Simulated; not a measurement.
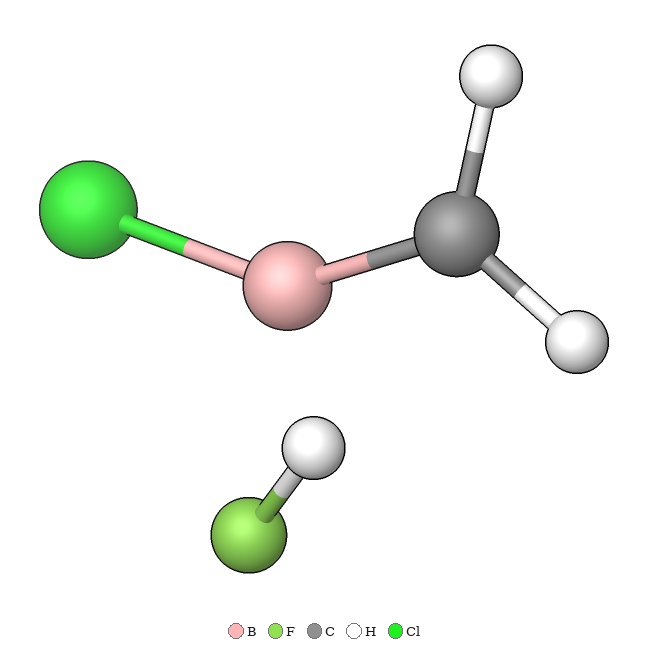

The picture shows the input geometry.

The calculation was set up as follows.

```yaml
crystal:
  periodic: [false, false, false]
  atoms:
    - {symbol: B, position_ang: [0.349702, 0.249325, 0.545043]}
    - {symbol: F, position_ang: [0.470200, -1.472704, 0.577668]}
    - {symbol: C, position_ang: [-0.573803, 0.399091, -0.522825]}
    - {symbol: H, position_ang: [0.234203, -1.130738, -0.364741]}
    - {symbol: Cl, position_ang: [1.544306, 0.929363, 1.562249]}
    - {symbol: H, position_ang: [-0.630191, 1.316869, -1.095836]}
    - {symbol: H, position_ang: [-1.394417, -0.291306, -0.701659]}
basis:
  gaussian: {orbitals: pcseg-2}
hamiltonian: {xc: {name: CAM-B3LYP}, dispersion: d4}
relax: {f_tol: 0.03, max_steps: 60, escape_saddle: true}
```

Command:

```sh
dft run in.yaml --threads 2 --pin off --events-out ev --progress --plain --max-ram 4352MiB
```

What the program printed:

```
Error: invalid value for `relax.escape_saddle`: a Gaussian basis doesn't support `true`; leave it out, and run phonons on the result
```

The input was rejected before any iteration.

Run time: the CAM-B3LYP-D4/pcseg-2 relaxation behind this (7 atoms in its input) lasted 0.05 s of wall time on 2 threads of Intel Xeon Platinum 8259CL. The host was shared, and the program was a development build.
